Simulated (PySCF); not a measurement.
# Run report: C10H20S5Zn (charge +2), excited-state calculation

The run: excited-state calculation of C10H20S5Zn, charge +2. Method and program: TDDFT PBE0/STO-3G, vertical, gas phase, core orbitals frozen in the response, virtual orbitals cut by energy (PySCF 2.14.0).

The run did not end well. The geometry comes from this level: GFN2-xTB.

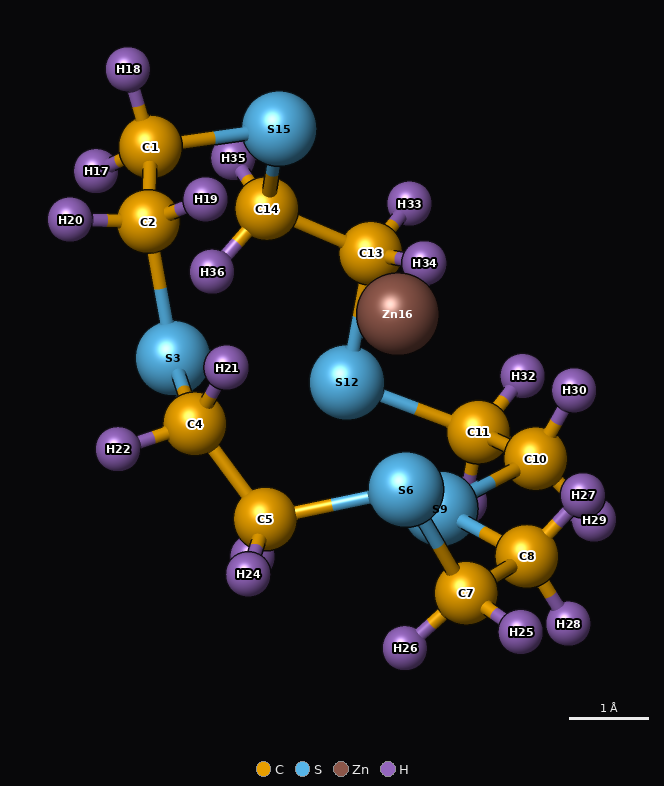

The structure as given in the input (ball-and-stick view, seen at a tilt; atoms are numbered from 1 in the order of the input). Sticks mark near contacts. Bond lengths as drawn: C–C 1.52 Å, C–H 1.09 to 1.11 Å and C–S 1.82 to 1.84 Å.

### The input
```
{"job": {"kind": "uv", "basis": "STO-3G", "grid": 1, "kgrid": 0, "vcut": 0.6, "nstates": 5, "ntriplets": 0, "tda": false, "delta": ["ip_vertical"], "pop": false, "xc": "PBE0"}, "charge": 2, "multiplicity": 1}
C     -2.063312     3.283781     0.016791
C     -2.917306     2.038384     0.190682
S     -2.220568     0.578955    -0.691165
C     -3.208191    -0.815871    -0.019221
C     -2.424987    -2.120851    -0.062162
S     -1.417505    -2.434048     1.449440
C     -0.059887    -3.489268     0.798827
C      1.338064    -2.899059     0.890808
S      1.598987    -1.533966    -0.315876
C      3.269342    -0.941209     0.167786
C      3.756931     0.050190    -0.881603
S      2.402044     1.049301    -1.578645
C      1.945737     2.147591    -0.192849
C      0.694153     2.916308    -0.584437
S     -0.425364     3.227481     0.840087
Zn    -0.120580     0.266887     1.358719
H     -1.899434     3.511874    -1.035797
H     -2.584888     4.122820     0.482007
H     -3.039177     1.782219     1.244090
H     -3.895540     2.233717    -0.252276
H     -3.533225    -0.566244     0.990975
H     -4.085319    -0.902914    -0.663172
H     -1.766013    -2.150896    -0.930416
H     -3.128352    -2.953824    -0.111662
H     -0.092638    -4.390534     1.414934
H     -0.309496    -3.754228    -0.227674
H      1.557142    -2.536774     1.895481
H      2.051841    -3.680580     0.623558
H      3.932296    -1.805702     0.219262
H      3.204445    -0.484698     1.155519
H      4.159664    -0.470931    -1.750810
H      4.527262     0.705603    -0.476668
H      2.782182     2.802536     0.048737
H      1.742451     1.509386     0.689554
H      0.956623     3.893632    -0.992305
H      0.124841     2.357182    -1.328672
```

The first line tells a small driver script what to run in PySCF; the rest is the geometry in Å.

Run on 1 CPU thread, shared host.

Command:
```bash
OMP_NUM_THREADS=1 python <driver script> task.json out
```

### The program's output
```
start: PBE on a coarse grid of 128942 points
cycle   1  E = -4085.2417818289  dE =  2.719e+01  |g| = 1.637e+00  |ddm| = 1.038e+01
cycle   2  E = -4101.7911614005  dE = -1.655e+01  |g| = 2.439e+00  |ddm| = 8.343e+00
cycle   3  E = -4104.3701437235  dE = -2.579e+00  |g| = 1.915e+00  |ddm| = 7.069e+00
cycle   4  E = -4111.9645562195  dE = -7.594e+00  |g| = 1.452e+00  |ddm| = 6.914e+00
cycle   5  E = -4112.7017281357  dE = -7.372e-01  |g| = 1.038e+00  |ddm| = 3.190e+00
cycle   6  E = -4112.6385052590  dE =  6.322e-02  |g| = 1.023e+00  |ddm| = 2.374e+00
cycle   7  E = -4112.6586825728  dE = -2.018e-02  |g| = 9.604e-01  |ddm| = 8.992e-01
cycle   8  E = -4112.5640597570  dE =  9.462e-02  |g| = 9.806e-01  |ddm| = 1.349e+00
cycle   9  E = -4112.5911629979  dE = -2.710e-02  |g| = 9.826e-01  |ddm| = 6.479e-01
cycle  10  E = -4064.4687732720  dE =  4.812e+01  |g| = 8.334e+00  |ddm| = 1.066e+01
cycle  11  E = -4083.3648260264  dE = -1.890e+01  |g| = 3.452e+00  |ddm| = 9.880e+00
...
cycle 121  E = -3959.3417560797  dE = -6.398e-01  |g| = 8.902e+00  |ddm| = 4.290e-01
cycle 122  E = -3959.6838331530  dE = -3.421e-01  |g| = 8.916e+00  |ddm| = 2.923e-01
cycle 123  E = -3959.8594150282  dE = -1.756e-01  |g| = 8.992e+00  |ddm| = 4.253e-01
cycle 124  E = -3904.3429027280  dE =  5.552e+01  |g| = 3.948e+00  |ddm| = 3.555e+01
cycle 125  E = -3993.8334961199  dE = -8.949e+01  |g| = 8.990e+00  |ddm| = 3.348e+01
cycle 126  E = -3907.6901272069  dE =  8.614e+01  |g| = 4.719e+00  |ddm| = 1.785e+01
cycle 127  E = -3936.9524938781  dE = -2.926e+01  |g| = 8.707e+00  |ddm| = 9.496e+00
cycle 128  E = -3938.8024351072  dE = -1.850e+00  |g| = 9.332e+00  |ddm| = 1.382e+00
cycle 129  E = -3940.1386186713  dE = -1.336e+00  |g| = 9.897e+00  |ddm| = 9.627e-01
cycle 130  E = -3941.7768349031  dE = -1.638e+00  |g| = 1.056e+01  |ddm| = 1.031e+00
SCF not converged, last energy = -3941.7768349031
```

### What the run reported

- outcome: not converged
- total energy: −3941.776835 hartree
- HOMO: 1.34 eV
- LUMO: 4.89 eV
- wall time: 31 s
- peak memory: 0.55 GiB

### Diagnosis

Settings chosen away from the usual ones: PBE0/STO-3G; 5 states, virtual cutoff 0.6. The run did not converge. At least one of its steps failed, so the values that rest on that step are not results.

Hardware: one thread of Intel Xeon 6975P-C. The machine was shared with other jobs.
